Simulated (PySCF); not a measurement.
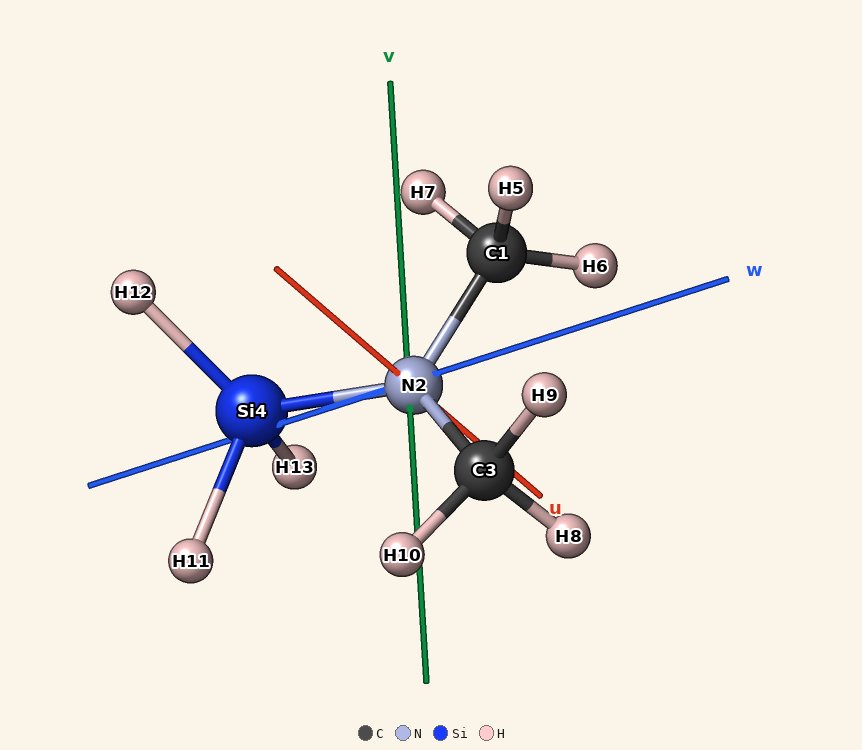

The lines u, v and w are the principal axes of the static dipole polarisability. Geometry: a frame of a GFN2-xTB molecular-dynamics simulation, not a minimum. Level of theory: PBE0/def2-SVPD (PySCF 2.14.0).

Question: Along which axis is the molecule most polarisable, and along which least?

Answer: Most along w (nearly parallel to the N2–Si4 bond), least along u.

Question: Give the three principal values.

Answer: u 56.8, v 66.9, w 72.7 bohr³; mean 65.5, anisotropy 14.0 bohr³.

Run time: the TDDFT PBE0/def2-SVPD run behind this (13 atoms in its input) took 24 s on one thread (processor not recorded).
